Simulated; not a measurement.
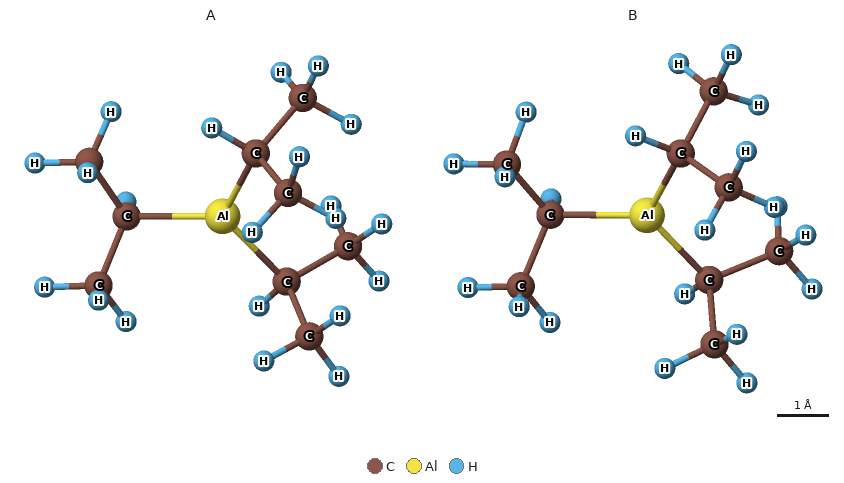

Two geometries of C9H21Al (coarse preliminary run), drawn at one scale. One is the start of a relaxation, the other its converged end. A ball-and-stick model, seen at a tilt.

All numbers below come from RKS PBE-D4/def2-SVP. Settings: force threshold 0.03 eV/Å; at most 200 steps.

**Which one is relaxed?**

Structure B is the relaxed one. The start comes from a force field. An H atom moves most after the best rigid fit: 0.63 Å. Largest moves by element: H 0.63 Å, C 0.40 Å, Al 0.06 Å. Among the contacts that change: C–H 1.015 → 1.115 Å, Al–C 2.060 → 1.998 Å, C–H 1.160 → 1.112 Å, C–C 1.495 → 1.542 Å. Bond angles that change, for instance: H–C–H 113.0° → 106.6°, C–C–H 106.7° → 112.0°, C–C–Al 114.9° → 109.6°. The energy falls by 15.0 kcal/mol in 12 geometry steps. The largest force component goes from 3.4 to 0.023 eV/Å. The forces were under the threshold at step 3 (counted from 0), but the run went on from there. The run took about 24 s of wall time on a shared GPU.

Hardware: one NVIDIA H100 GPU, with 4 threads of AMD EPYC 7R13. The host and GPU were shared, and the program was a development build.
